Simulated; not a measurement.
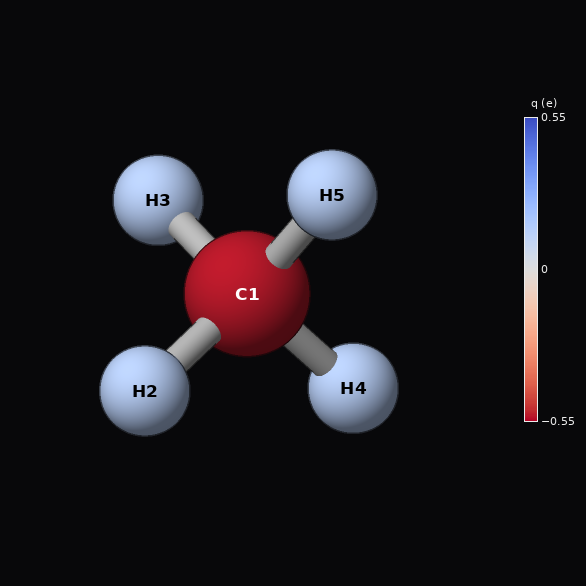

Atoms are coloured by their Mulliken charges. The geometry was computed by an optimisation with PBE0-D4/def2-TZVP. No frequency run is at hand to confirm it as a minimum. Properties computed with RKS PBE0-D4/def2-TZVP.

List the Mulliken charges.

```
atom  value (e)
  C1      −0.53
  H2       0.13
  H3       0.13
  H4       0.13
  H5       0.13
```

Mulliken values depend strongly on the basis set and can even reverse the polarity of a bond.

Timing: the PBE0-D4/def2-TZVP relaxation behind this (5 atoms in its input) took 1.2 s (wall time) on 2 threads (processor not recorded). The program was a development build.
